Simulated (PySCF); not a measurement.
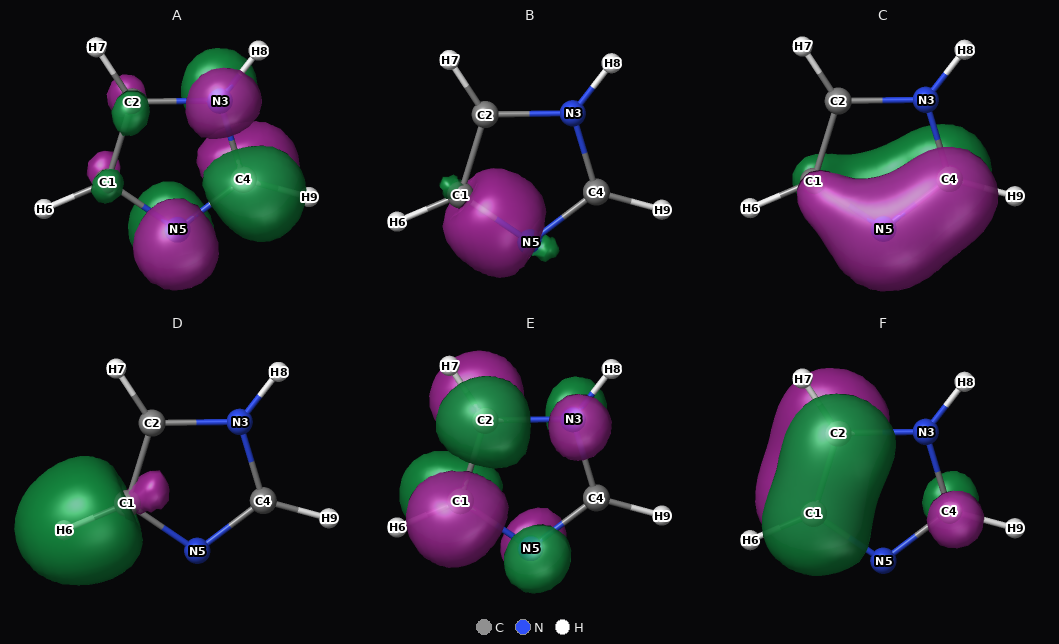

Figure. C3H4N2, SMILES `c1c[nH]cn1`. Intrinsic bond orbitals (IBO), occupied and valence-virtual; each surface holds about 80 % of the orbital's density. Energies are diagonal elements of the Fock matrix.

Method: PBE0/def2-SVPD; geometry: GFN2-xTB; program: PySCF. No frequency check shows the geometry to be a minimum.

Identify each orbital.

By panel:
- A: delocalised π* orbital mainly over C4, N5 and N3 (C4 47 %, N5 32 %, N3 15 %; 2.1 eV)
- B: σ bond N5–C1 (N5 55 %, C1 43 %; −18.7 eV)
- C: π bond N5–C4 (N5 57 %, C4 34 %, C1 7 %; −9.4 eV)
- D: σ bond C1–H6 (C1 58 %, H6 41 %; −14.0 eV)
- E: π* orbital C1–C2 (C1 44 %, C2 40 %, N5 8 %; 2.6 eV)
- F: π bond C2–C1 (C2 48 %, C1 44 %, C4 7 %; −7.8 eV)

The PySCF run took 14 s on 1 thread of Arm Neoverse V1 (shared host), peak memory 0.51 GiB.
